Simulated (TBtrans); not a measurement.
# Conductance against thickness: layers of AlSb(001), Sb-terminated, between W(100) leads

Runs of layers of AlSb(001), Sb-terminated, between W(100) leads, by PBE in SIESTA and TBtrans, DZP basis; each point is a run of its own. Spin–orbit coupling is left out. Both spins are treated alike. The vertical scale is logarithmic.

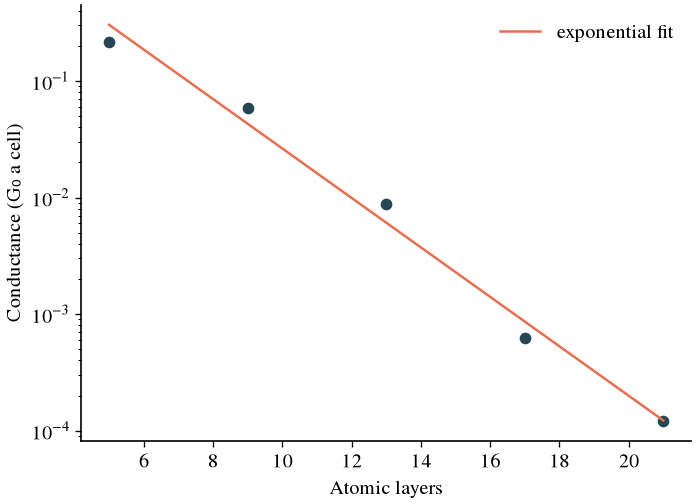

The conductance falls by a factor e for every 2.05 layers, which is a decay of β = 0.49 per layer.

| Atomic layers | Conductance (G₀ a cell) |
| --- | --- |
| 5 | 0.218 |
| 9 | 0.0588 |
| 13 | 0.00876 |
| 17 | 0.000617 |
| 21 | 0.000121 |

Unless a measurement is named, the values are calculated.

Measured cost of this study's runs, whether or not they are used above (TBtrans, transmission, PBE, k-mesh 6×6×2, basis DZP), all on 4 MPI ranks of Arm Neoverse V1, shared host:

| formula | atoms | transverse mesh | wall time |
| --- | --- | --- | --- |
| Al2Sb3W26 | 31 | 12×12 | 6.1 min |
| Al4Sb5W26 | 35 | 12×12 | 6.3 min |
| Al6Sb7W26 | 39 | 12×12 | 6.3 min |
| Al8Sb9W26 | 43 | 12×12 | 6.3 min |
| Al10Sb11W26 | 47 | 6×6 | 1.7 min |

Each time is that of one step. Some steps read the files of earlier runs, which need not all be listed here.
